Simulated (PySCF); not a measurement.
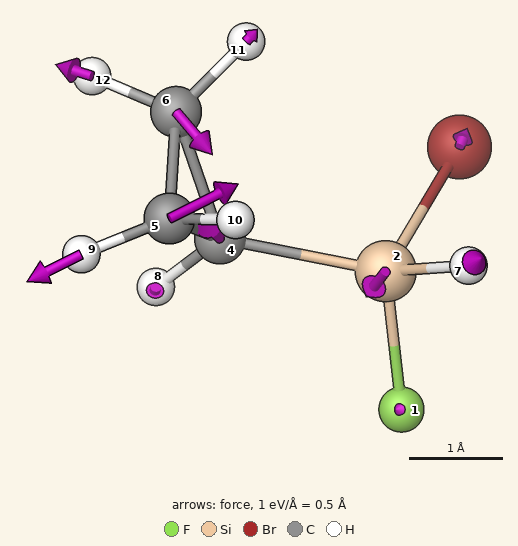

Starting geometry of C₃H₆BrFSi with the computed forces as purple arrows. A ball-and-stick model, seen at a tilt.

The start comes from GFN2-xTB. Its atoms were then displaced at random by about 0.01 Å.

Level of theory: PySCF 2.14.0, density-fitted response routines, PBE0-D3(BJ)/def2-SVP geometry optimisation, gas phase. 

Q: Is this structure relaxed? If not, where do the atoms go?

A: It isn't relaxed: the largest force vector, on a C atom, is 1.78 eV/Å. The final displacements have little in common with the starting forces (cosine between the two patterns 0.04). Over 12 geometry steps the energy falls by 3.17 kcal/mol. The atom that moves furthest after the best rigid fit is the Br atom (0.50 Å). Largest moves by element: Br 0.50 Å, H 0.50 Å, F 0.44 Å, C 0.15 Å, Si 0.07 Å. Near-neighbour distances that change, for instance: H–Si 1.444 → 1.485 Å, C–H 1.059 → 1.093 Å, C–C 1.536 → 1.512 Å, Br–Si 2.195 → 2.216 Å. Bond angles that change, for instance: C–Si–H 119.0° → 111.8°, C–C–H 113.5° → 116.5°, Si–C–C 121.1° → 118.2°. Among other motions, torsion angles change about C–Si by about 25°. Cost: 2.1 min on 1 thread of Arm Neoverse V1, on a shared host.
